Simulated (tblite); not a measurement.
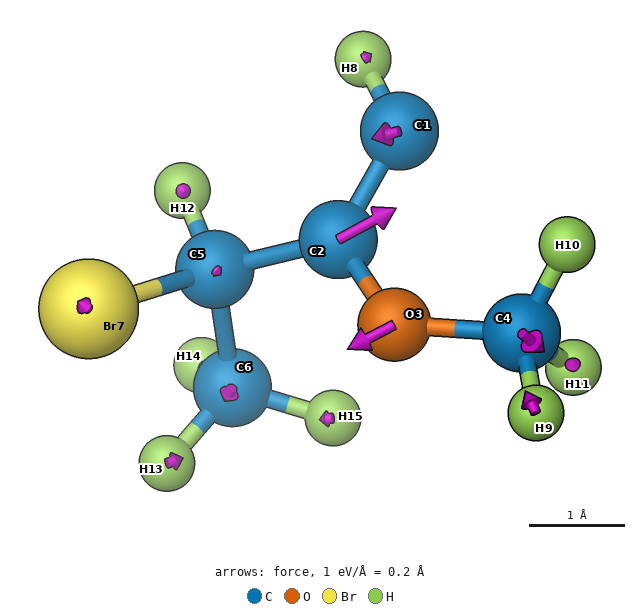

Starting geometry of C₅H₈BrO (multiplicity 2) with the computed forces as purple arrows. The picture is a ball-and-stick view, seen at a tilt.

Method: tblite 0.8.0, GFN2-xTB geometry optimisation, gas phase. 

Question: What follows when this structure is relaxed?

Answer: It isn't relaxed: the largest force vector, on C2, is 3.68 eV/Å. The final displacements have little in common with the starting forces (cosine between the two patterns 0.19). The energy falls by 86.2 kJ/mol in 136 geometry steps. The largest move after the best rigid fit is that of H15, 1.14 Å. Largest moves by element: H 1.14 Å, O 0.40 Å, Br 0.34 Å, C 0.19 Å. Among the contacts that change: C5–Br7 1.925 → 1.972 Å, C4–H9 1.134 → 1.088 Å, C4–H11 1.136 → 1.095 Å, C2–O3 1.389 → 1.361 Å. Bond angles that change, for instance: C2–C1–H8 122.0° → 137.6°, C2–O3–C4 127.5° → 114.9°, O3–C2–C5 121.6° → 110.9°. Among other motions, groups turn about C5–C6 by about 60°, C2–O3 by about 25°. Cost: 0.71 s on 1 thread of Arm Neoverse V2 (shared host).
